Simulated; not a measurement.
# Thickness series of a HfN/AlN/TaN junction, part 4 of 8

Aim: the conductance of HfN/AlN/TaN junctions as the barrier thickens. The lower electrode is HfN rock salt(001), the upper one TaN rock salt(001); the barrier is AlN zinc blende(001) (N and N faces). In the first transport cell, after relaxation, the nearest pair of electrode and barrier is Hf–N at 2.28 Å, at a slant, at the lower face and Ta–N at 2.17 Å, at a slant, at the upper one. All share a net of side 3.203 Å, which strains the lower electrode by +0.0 %, the upper one by +2.5 % and the barrier by +2.9 %, against typed lattice constants near PBE's. The first steps treat the bulk electrodes alone.

PBE DFT, plane waves, PAW files (the session's first sound run).

So far. Step 4 (Relaxation): The largest force component on a free atom ends at 0.012 eV/Å. At one or more of this run's solves the program warned of density in the dipole ramp over its bound, where dipole, forces and levels can be off.

### Step 5. The open system: T(E)

This step: PBE DFT, plane waves, PAW files; ballistic transmission by layer matching between semi-infinite leads.

System of this step: HfN/AlN/TaN. The cell holds 57 atoms: 29 N, 12 Hf, 4 Al and 12 Ta. Its edges and angles: a = 3.203 Å, b = 3.203 Å, c = 75.650 Å, α = 90.0°, β = 90.0°, γ = 90.0°. Regions: left electrode, 24 atoms (12 N and 12 Hf); barrier, 9 atoms (5 N and 4 Al); right electrode, 24 atoms (12 N and 12 Ta). Vacuum lies along c.

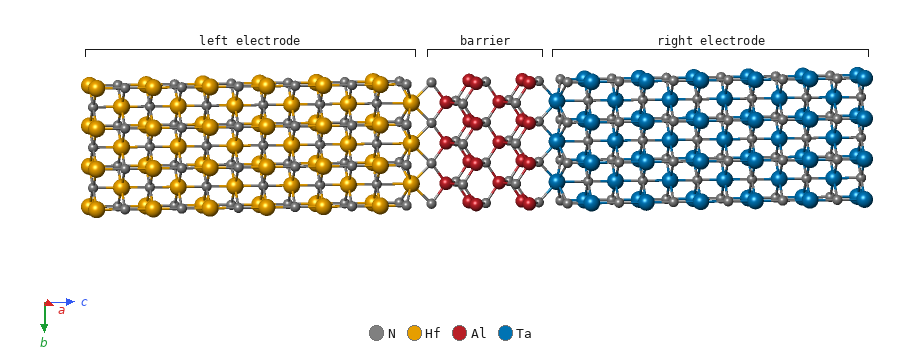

The cell of this step (nitrogen grey, hafnium orange, aluminium red, tantalum blue). 1×3×1 cells are drawn. Some periodic images of atoms are drawn too.

The relaxed core is set between ideal electrode layers (this cell holds 9 atomic planes between the electrodes; where that differs from the relaxed slab, whole periods were copied in or cut out without a new relaxation), which the solver continues as semi-infinite leads. A wide energy window on a coarse mesh (10×10) shows where the Fermi level lies against the barrier's bands; the projected density of states shows how far the metals' states reach in.

input.yaml

```yaml
crystal:
  lattice:
    - [3.203, 0.0, 0.0]
    - [0.0, 3.203, 0.0]
    - [0.0, 0.0, 75.6501153489]
  atoms:
    - { symbol: "N", position: [0.5, 0.5, 0.0925312535] }
    - { symbol: Hf, position: [0.0, 0.0, 0.0925312535] }
    - { symbol: "N", position: [0.0, 0.0, 0.1226306927] }
    - { symbol: Hf, position: [0.5, 0.5, 0.1226306927] }
    - { symbol: "N", position: [0.5, 0.5, 0.1527301318] }
    - { symbol: Hf, position: [0.0, 0.0, 0.1527301318] }
    - { symbol: "N", position: [0.0, 0.0, 0.182829571] }
    - { symbol: Hf, position: [0.5, 0.5, 0.182829571] }
    - { symbol: "N", position: [0.5, 0.5, 0.2129290102] }
    - { symbol: Hf, position: [0.0, 0.0, 0.2129290102] }
    - { symbol: "N", position: [0.0, 0.0, 0.2430284494] }
    - { symbol: Hf, position: [0.5, 0.5, 0.2430284494] }
    - { symbol: "N", position: [0.5, 0.5, 0.2731278885] }
    - { symbol: Hf, position: [0.0, 0.0, 0.2731278885] }
    - { symbol: "N", position: [0.0, 0.0, 0.3032273277] }
    - { symbol: Hf, position: [0.5, 0.5, 0.3032273277] }
    - { symbol: "N", position: [0.5, 0.5, 0.3333267669] }
    - { symbol: Hf, position: [0.0, 0.0, 0.3333267669] }
    - { symbol: "N", position: [0.0, 0.0, 0.3634262061] }
    - { symbol: Hf, position: [0.5, 0.5, 0.3634262061] }
    - { symbol: "N", position: [0.5, 0.5, 0.3935256452] }
    - { symbol: Hf, position: [0.0, 0.0, 0.3935256452] }
    - { symbol: "N", position: [0.0, 0.0, 0.4214471448] }
    - { symbol: Hf, position: [0.5, 0.5, 0.4302315669] }
    - { symbol: "N", position: [0.5, 0.0, 0.4516592704] }
    - { symbol: Al, position: [0.5, 0.5, 0.4672051404] }
    - { symbol: "N", position: [0.0, 0.5, 0.4812371005] }
    - { symbol: Al, position: [0.0, 0.0, 0.49534901] }
    - { symbol: "N", position: [0.5, 0.0, 0.5093484893] }
    - { symbol: Al, position: [0.5, 0.5, 0.5234678787] }
    - { symbol: "N", position: [0.0, 0.5, 0.5374918567] }
    - { symbol: Al, position: [0.0, 0.0, 0.5517111889] }
    - { symbol: "N", position: [0.5, 0.0, 0.5654808164] }
    - { symbol: "N", position: [0.0, 0.0, 0.5922787133] }
    - { symbol: Ta, position: [0.5, 0.5, 0.5848056869] }
    - { symbol: "N", position: [0.5, 0.5, 0.6178511915] }
    - { symbol: Ta, position: [0.0, 0.0, 0.6178511915] }
    - { symbol: "N", position: [0.0, 0.0, 0.646812947] }
    - { symbol: Ta, position: [0.5, 0.5, 0.646812947] }
    - { symbol: "N", position: [0.5, 0.5, 0.6757747025] }
    - { symbol: Ta, position: [0.0, 0.0, 0.6757747025] }
    - { symbol: "N", position: [0.0, 0.0, 0.704736458] }
    - { symbol: Ta, position: [0.5, 0.5, 0.704736458] }
    - { symbol: "N", position: [0.5, 0.5, 0.7336982135] }
    - { symbol: Ta, position: [0.0, 0.0, 0.7336982135] }
    - { symbol: "N", position: [0.0, 0.0, 0.762659969] }
    - { symbol: Ta, position: [0.5, 0.5, 0.762659969] }
    - { symbol: "N", position: [0.5, 0.5, 0.7916217245] }
    - { symbol: Ta, position: [0.0, 0.0, 0.7916217245] }
    - { symbol: "N", position: [0.0, 0.0, 0.82058348] }
    - { symbol: Ta, position: [0.5, 0.5, 0.82058348] }
    - { symbol: "N", position: [0.5, 0.5, 0.8495452355] }
    - { symbol: Ta, position: [0.0, 0.0, 0.8495452355] }
    - { symbol: "N", position: [0.0, 0.0, 0.878506991] }
    - { symbol: Ta, position: [0.5, 0.5, 0.878506991] }
    - { symbol: "N", position: [0.5, 0.5, 0.9074687465] }
    - { symbol: Ta, position: [0.0, 0.0, 0.9074687465] }
kpoints:
  mp_grid: { grid: [8, 8, 1] }
scf:
  occupations: { method: fermi_dirac, width: 0.1 }
  max_iter: 150
hamiltonian:
  xc: pbe
output:
  transmission:
    kmesh: [10, 10]
    e_range: [-4, 2]
    de: 0.1
    leads: [[10, 12], [45, 47]]
  dos: { projected: true, e_range: [-6, 5], de: 0.05 }
  write_potential: true
  write_density: true
  volumetric_format: npy
  elf: true
```

The run is started by

```sh
$ dft run input.yaml --threads 8 --pin off --max-ram 24576MiB --backend cpu --events-out ev --progress --plain --runs-dir out
```

Numbers of over 12 decimals in the logs are rounded to 6 here.

Output:

```text
[...]
Crystal: 57 atoms, lattice volume = 776.110 Å³
Basis set: ecut = 420 eV, 15205 PW (Γ)
Bands: 375, of which v1, the nominal top of the filled ones, is band 313 counted from 1 (312 counted from 0)
Symmetry: 4 space group operations
[...]
k-points: 25 of 64
[...]
SCF iter   1: F=—  HF=-321196.856855 eV  |F-HF|=—  |Δ(HF+E_count)|=         —  Δρ=1.01e-2  dr2=4.90e2  ethr=1.77e-3  ⟨swp⟩=7.1  Hψ=39738  notcnv=0  defer=167
[...]
SCF iter  13: F=-321196.156769 eV  HF=-321196.156769 eV  |F-HF|=5.03e-8  |Δ(HF+E_count)|=   1.29e-8  Δρ=9.10e-7  dr2=5.71e-8  ethr=1.60e-11  ⟨swp⟩=13.6  Hψ=33888  notcnv=0
SCF 1 converged in 13 iterations: F = -321196.156769 eV  dr2 = 5.71e-8
[...]
transmission: 255 of 2484 steps passed
transmission: 501 of 2484 steps passed
[...]
transmission: 2484 of 2484 steps passed
WARN: The output density's exchange-correlation potential varies sharply where the density is thin. Do not read a vacuum level from v_tot or v_xc, or from such a field of the output density. On a cell that repeats whose density bears no net charge and no dipole along the vacuum's axis use v_es (v_loc + v_h of the components); under efield.dipole_correction with no amplitude use v_es + v_field, which holds any externa [...]
SCF converged after 13 iterations
Free energy (F): -321196.156769 eV
[...]
Internal energy: -321195.432750 eV  (E = F + TS)
E sigma→0 (E₀):  -321195.794759 eV
Entropy (-TS):   -0.724020 eV (-12.702 meV/atom)
Fermi energy:    16.029706 eV
[...]
--- Band table (eV; the first three rows and the last of 25) ---
  k-point 0: bands = [... 309 lower, 14.0571, 14.0671, 14.1828, 14.2393, 14.2401, 14.2641, 14.6079, 14.8256, ... 58 higher]
  k-point 1: bands = [... 309 lower, 14.3763, 14.4159, 14.6478, 14.6612, 14.7460, 14.8050, 14.8461, 15.0063, ... 58 higher]
  k-point 2: bands = [... 309 lower, 15.3882, 15.4643, 15.5252, 15.6556, 15.6615, 15.7089, 15.7907, 15.8940, ... 58 higher]
  k-point 24: bands = [... 309 lower, 14.8054, 15.1818, 15.2075, 15.2123, 15.2472, 15.4440, 16.0924, 16.0987, ... 58 higher]
--- Transmission ---
  basis      : 89 plane waves across, 69 finite elements along
  points     : 36, standing for a mesh of 10 x 10
  energies   : 61 from -4.000000 to 2.000000 eV about the Fermi level, 0.100000 eV apart; the leads are filled to 0.000000 eV, and channels, transmission and decay are at 0.000000 eV
  crystal 0  : N1Hf1, at the sites [10, 12], period 2.2770 Å, over 25.05 Å; its Hamiltonian steps by up to 11.3 meV
    offset         : up to 0.0000 Å between an atom of the period and one for which it stands
    channels       : 1.440000e0 a spin
    conductance    : none, the energies end too early or step too widely for 300 K: set another output.transmission.e_range or a lower de, or, where they end at an eighth of basis.ecutwfc, a higher one
    slowest decay  : 0.2581 /Å at (0.5000, 0.1000)
  crystal 1  : N1Ta1, at the sites [45, 47], period 2.1910 Å, over 24.10 Å; its Hamiltonian steps by up to 11.9 meV
[...]
channels       : 1.860000e0 a spin
[...]
slowest decay  : 0.0395 /Å at (0.1000, 0.3000)
  junction   : crystal 0 to crystal 1, 18.83 to 55.90 Å
    transmission   : 4.745623e-5 a spin
[...]
```

Elapsed: 9.9 min, on 8 threads of Arm Neoverse V2, shared host; peak memory 14 GiB.

In the SCF lines HF is the Harris–Foulkes energy and dr2 the Hartree energy of the density residual, in eV; the loop may stop once dr2 is under the threshold and the program's other checks hold. Hψ counts applications of the Hamiltonian.

Numbers from this step:

| Item | Value |
| --- | --- |
| free energy | -321196.1568 eV |
| Fermi energy | 16.03 eV |
| level to which the leads are filled | 0 eV from the Fermi level |
| transmission at the energy nearest the Fermi level, one spin | 4.75e-5 |
| channels at the energy nearest the Fermi level, one spin | 1.44 |
| channels of the upper lead | 1.86 |
| step of the lead's Hamiltonian | 11.3 meV |
| potential step in the upper lead | 11.9 meV |

One spin. Transmission, zone mean against energy, zero at the Fermi level:

| energy (eV) | transmission, zone mean |
| --- | --- |
| -4.000 | 0.00841 |
| -3.800 | 0.0189 |
| -3.600 | 0.0116 |
| -3.500 | 0.00840 |
| -3.300 | 0.0181 |
| -3.000 | 9.3e-4 |
| -2.600 | 0.0126 |
| -2.500 | 0.00287 |
| -2.100 | 0.00643 |
| -2.000 | 9.8e-4 |
| -1.500 | 1.7e-4 |
| -1.000 | 1.7e-4 |
| -0.500 | 1.4e-4 |
| 0.000 | 4.7e-5 |
| 0.500 | 2.4e-5 |
| 1.000 | 1.1e-4 |
| 1.500 | 6.5e-5 |
| 2.000 | 3.5e-4 |

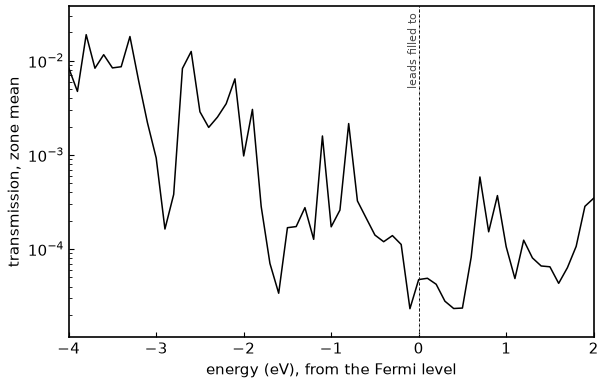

Transmission, zone mean against energy.

One spin. The open channels, zone mean by energy, zero at the Fermi level:

| energy (eV) | lower lead | upper lead |
| --- | --- | --- |
| -4.0000 | 0.81 | 0.18 |
| -3.8000 | 0.53 | 0.34 |
| -3.5000 | 0.26 | 0.31 |
| -3.3000 | 0.18 | 0.47 |
| -3.0000 | 0.1 | 0.59 |
| -2.8000 | 0.19 | 0.71 |
| -2.5000 | 0.31 | 0.79 |
| -2.3000 | 0.31 | 0.91 |
| -2.0000 | 0.47 | 1.17 |
| -1.8000 | 0.59 | 1.25 |
| -1.5000 | 0.71 | 1.28 |
| -1.3000 | 0.71 | 1.44 |
| -1.0000 | 0.95 | 1.64 |
| -0.8000 | 1.07 | 1.58 |
| -0.5000 | 1.15 | 1.8 |
| -0.3000 | 1.16 | 1.96 |
| 0.0000 | 1.44 | 1.86 |
| 0.2000 | 1.56 | 2.1 |
| 0.5000 | 1.44 | 2.1 |
| 0.7000 | 1.56 | 2.5 |
| 1.0000 | 1.76 | 2.34 |
| 1.2000 | 1.64 | 2.62 |
| 1.5000 | 1.76 | 2.83 |
| 1.7000 | 1.69 | 3.15 |
| 2.0000 | 2.19 | 2.92 |

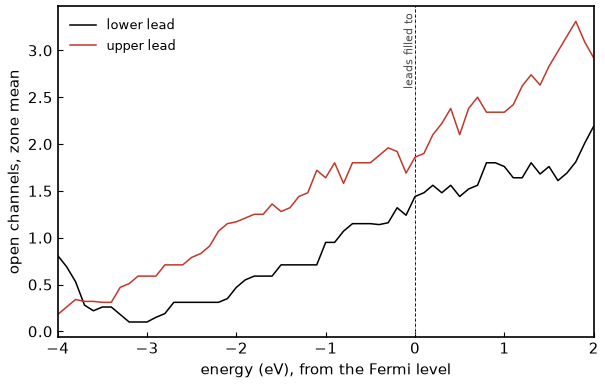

Open channels, zone mean against energy.

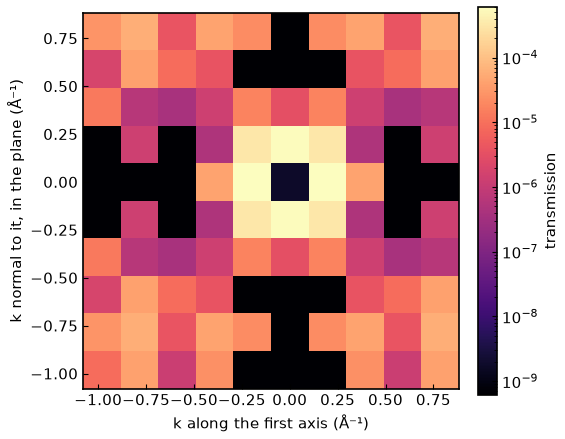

Transmission over k1 and k2. At 0.0000 eV from the Fermi level; zeros and values more than six decades under the largest are shown at that floor.

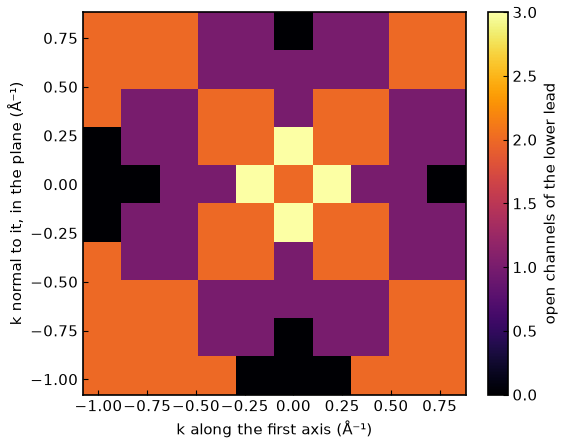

Open channels of the lower lead over k1 and k2. At 0.0000 eV from the Fermi level.

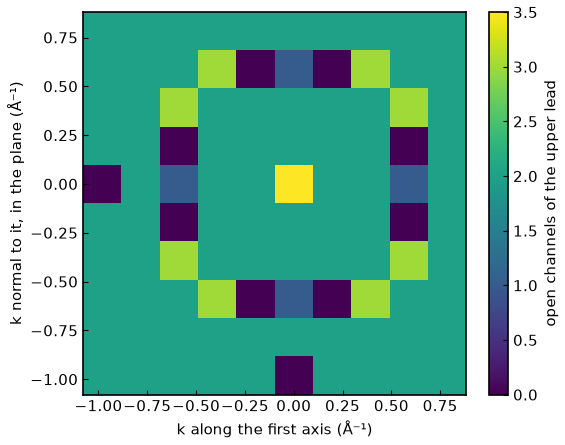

Open channels of the upper lead over k1 and k2. At 0.0000 eV from the Fermi level.

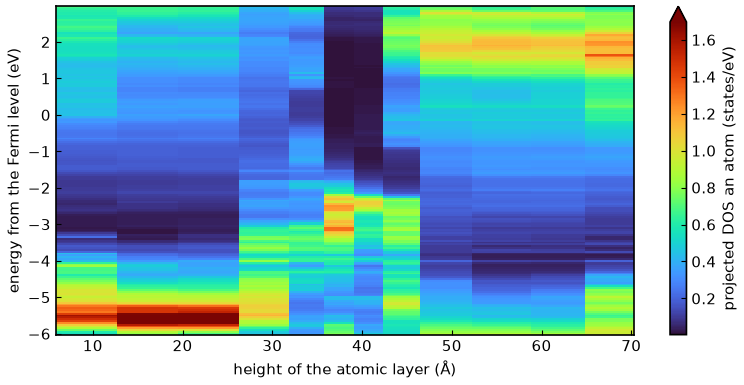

Projected DOS an atom over height of the atomic layer and energy from the Fermi level. Layers: HfN HfN HfN HfN HfN HfN HfN HfN HfN HfN HfN N Hf N Al N Al N Al N Al N Ta N TaN TaN TaN TaN TaN TaN TaN TaN TaN TaN TaN; projections on atoms miss part of the total, and the computed bands can run out at the top of the range; a column is the mean of 3 neighbouring layers, the last of those left over.

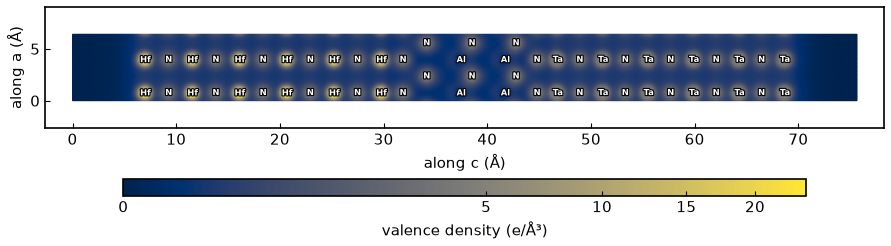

Valence density in the ca plane at fractional y = 0.000, with atoms of Hf and N and Al and Ta within 0.2 Å of it. It is the smooth field of the valence electrons, not physical close to the nuclei. The map starts off the cell's origin, so that atoms lie inside it. The colour scale is stretched toward low values.

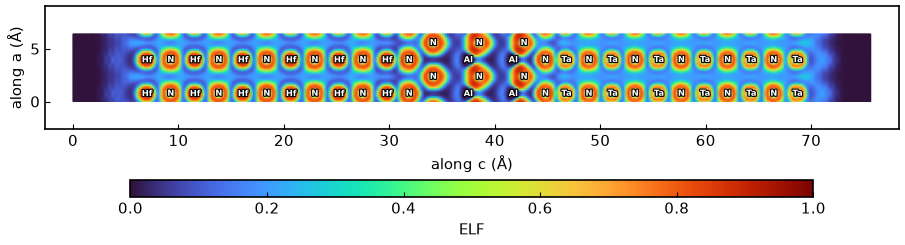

ELF in the ca plane at fractional y = 0.000, with atoms of Hf and N and Al and Ta within 0.2 Å of it. It is the smooth field of the valence electrons, not physical close to the nuclei. The map starts off the cell's origin, so that atoms lie inside it.

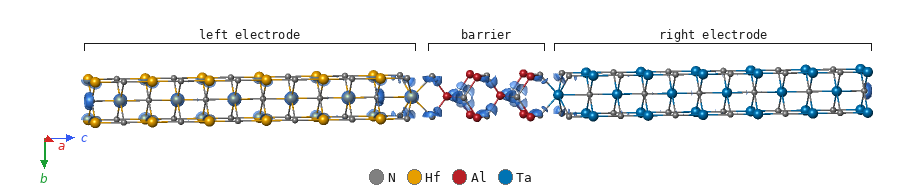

Surface of ELF = 0.82.

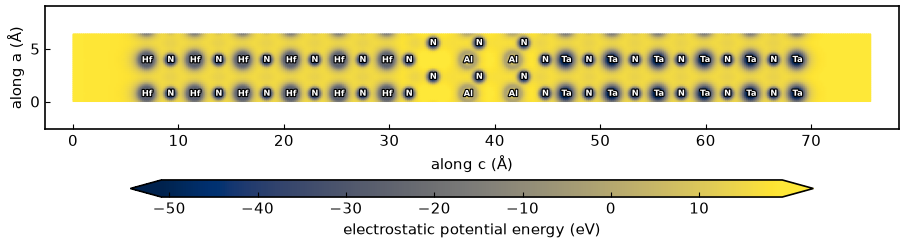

Electrostatic potential energy in the ca plane at fractional y = 0.000, with atoms of Hf and N and Al and Ta within 0.2 Å of it. With pseudopotentials it is smooth inside the atoms' cores, unlike the true potential. The map starts off the cell's origin, so that atoms lie inside it.

At the Fermi level the transmission is 4.7e-5, as a zone mean for one spin on this coarse mesh. At the Fermi level the layers of this cell's barrier hold from 0.0016 to 0.14 states an eV and atom. In the worse lead the potential repeats within 12 meV, which the program lets pass.

(Part 4 of 8 ends here.)

[Logs are printed without paths, hosts, clocks, repeated set-up lines and the standing remarks that a program may print on its own settings, such as how far it seeks lower states.]

[Hosts, paths, dates, database ids (printed as entryN), source tags and the programs' standing remarks are cut or masked in the printed files.]
